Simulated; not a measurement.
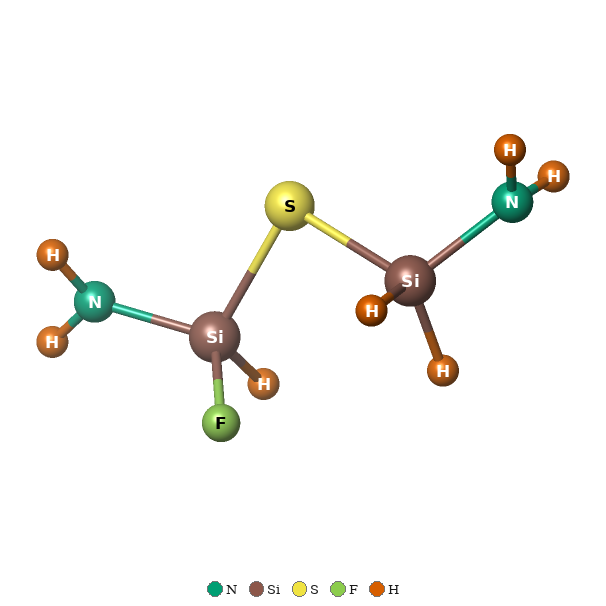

The picture shows the input geometry.

Input file:

```yaml
crystal:
  periodic: [false, false, false]
  atoms:
    - {symbol: N, position_ang: [-2.577516, -1.739418, 0.525756]}
    - {symbol: Si, position_ang: [-1.554701, -0.548891, -0.149047]}
    - {symbol: S, position_ang: [0.205963, -0.216248, 1.065000]}
    - {symbol: Si, position_ang: [1.465033, 0.611960, -0.416546]}
    - {symbol: N, position_ang: [2.680970, 1.472706, 0.380583]}
    - {symbol: F, position_ang: [0.537707, 1.503388, -1.379042]}
    - {symbol: H, position_ang: [-2.263052, -2.692510, 0.613309]}
    - {symbol: H, position_ang: [-3.198943, -1.492465, 1.279028]}
    - {symbol: H, position_ang: [-2.337732, 0.704023, -0.229299]}
    - {symbol: H, position_ang: [-1.089689, -0.998893, -1.482540]}
    - {symbol: H, position_ang: [2.097160, -0.376021, -1.314490]}
    - {symbol: H, position_ang: [3.560298, 1.685258, -0.059371]}
    - {symbol: H, position_ang: [2.494800, 2.052312, 1.181361]}
basis:
  gaussian: {orbitals: "6-31G*"}
hamiltonian: {xc: {name: BLYP}, dispersion: d3bj}
md: {timestep: 0.5 fs, n_steps: 30, ensemble: nvt_nose_hoover, temperature: 1500, initial_velocities: maxwell_boltzmann, seed: 68}
```

Command:

```sh
dft run in.yaml --threads 2 --pin off --events-out ev --progress --plain --max-ram 20480MiB --backend cpu
```

What the program printed (its end):

```
mean field -32401.44185000 eV, -1190.7310255015 hartree, gradient 2.7e-5 eV, S^2 0.000000; 1 other end points of the search recorded, 0 dependent functions left out
the calculation of the forces begins
reference -32401.44222909 eV, -1190.7310394327 hartree; 37, 37 occupied and 79, 79 virtual orbitals, 1422 factors
md step    30: t =    15.00 fs  T =   790.0 K  F+E_penalty+E_count = -32402.19786914 eV  E_kin = 1.123222 eV  conserved = -32401.08146925 eV  (31 SCF iters, 3 dispersion substeps)
Total energy: -32402.19824823 eV, -1190.7588226235 hartree
Atom 0 at    -2.608392    -2.021483     0.470568 Å, force     0.114547     0.786343     2.420426 eV/Å
Atom 1 at    -1.611017    -0.560775    -0.145581 Å, force    -0.610351    -0.643750     2.263662 eV/Å
Atom 2 at     0.175702    -0.098619     1.143687 Å, force    -0.195012    -0.167501    -0.808591 eV/Å
Atom 3 at     1.474802     0.620832    -0.463408 Å, force    -0.445237     0.050393     0.235425 eV/Å
Atom 4 at     2.779586     1.386255     0.356315 Å, force     2.632567     0.262157     2.322325 eV/Å
Atom 5 at     0.603384     1.616388    -1.461081 Å, force     0.545420    -0.332393     0.556111 eV/Å
Atom 6 at    -2.093863    -2.501117     1.295976 Å, force    -0.340473     0.395212    -1.734394 eV/Å
Atom 7 at    -3.447375    -1.619160     1.071897 Å, force     1.597736    -0.427281    -1.696457 eV/Å
Atom 8 at    -2.534893     0.499530     0.231308 Å, force    -0.434847     0.763276    -0.324099 eV/Å
Atom 9 at    -1.165283    -0.417311    -1.532980 Å, force    -0.051964    -0.525163    -0.486842 eV/Å
Atom 10 at     1.891650    -0.502124    -1.322740 Å, force     0.111188    -0.090733    -0.289090 eV/Å
Atom 11 at     3.830833     1.400957     0.179407 Å, force    -1.685234    -0.153571    -1.046568 eV/Å
Atom 12 at     2.861983     1.354669     1.421906 Å, force    -1.238341     0.083012    -1.411909 eV/Å
Dipole moment:     0.362734    -0.116005     0.257406 e Å
```

The run converged.

The run behind this (13 atoms in its input) needed 63 s of wall time on 2 threads of AMD EPYC 7R13. The host was shared, and the program was a development build.
